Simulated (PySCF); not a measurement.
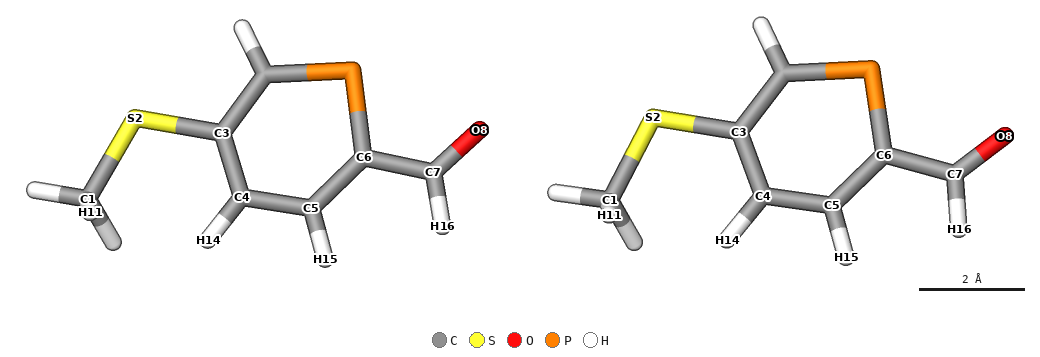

Two geometries of C7H7OPS, drawn at one scale. One is the start of a relaxation, the other its converged end. Style: stick. Shown at a tilt.

These are results of PySCF 2.14.0, density-fitted response routines, PBE0-D3(BJ)/def2-SVP geometry optimisation, gas phase, not measurements. 

Which one is relaxed?

Answer. The right one is the relaxed one. The start comes from GFN2-xTB. Its atoms were then displaced at random by about 0.01 Å. After 9 geometry steps the energy has fallen by 23.1 kJ/mol. The atom that moves furthest after the best rigid fit is the O atom (0.15 Å). By element the largest moves are O 0.15 Å, H 0.09 Å, C 0.06 Å, P 0.05 Å, S 0.04 Å. Near-neighbour distances that change, for instance: C–H 1.043 → 1.090 Å, C–C 1.438 → 1.477 Å, C–H 1.067 → 1.099 Å, C–C 1.374 → 1.402 Å. Among the angles between lasting bonds that change: C–C–P 113.5° → 117.9°, H–C–H 112.8° → 108.6°, C–C–C 125.8° → 121.7°.

The PBE0-D3(BJ)/def2-SVP geometry optimisation behind this (17 atoms in its input) took 3.1 min of wall time on one thread of Arm Neoverse V1, with a peak memory of 0.8 GiB. The host was shared with other jobs.
